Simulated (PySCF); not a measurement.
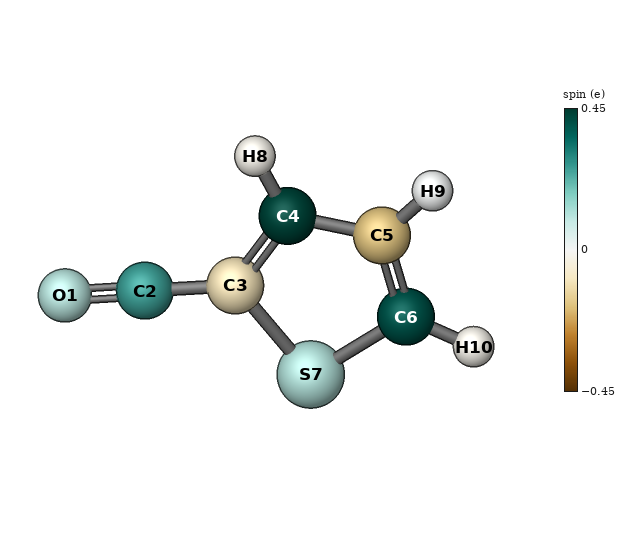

Atoms are coloured by their Mulliken spin populations. State: neutral, doublet. Computed geometry: GFN2-xTB optimisation. No frequency run is at hand to confirm it as a minimum. Properties computed with UKS B3LYP, pcH-1 on C H O S, non-relativistic (PySCF 2.14.0).

Give the Mulliken spin populations atom by atom.

```
atom  value (e)
  O1       0.11
  C2       0.26
  C3      −0.11
  C4       0.43
  C5      −0.18
  C6       0.40
  S7       0.11
  H8      −0.02
  H9       0.01
 H10      −0.02
```

Mulliken values depend strongly on the basis set.

The PySCF run behind this (10 atoms in its input) took 40 s of wall time on one thread of Arm Neoverse V2, with a peak memory of 0.81 GiB. The host was shared, so the time is rough.
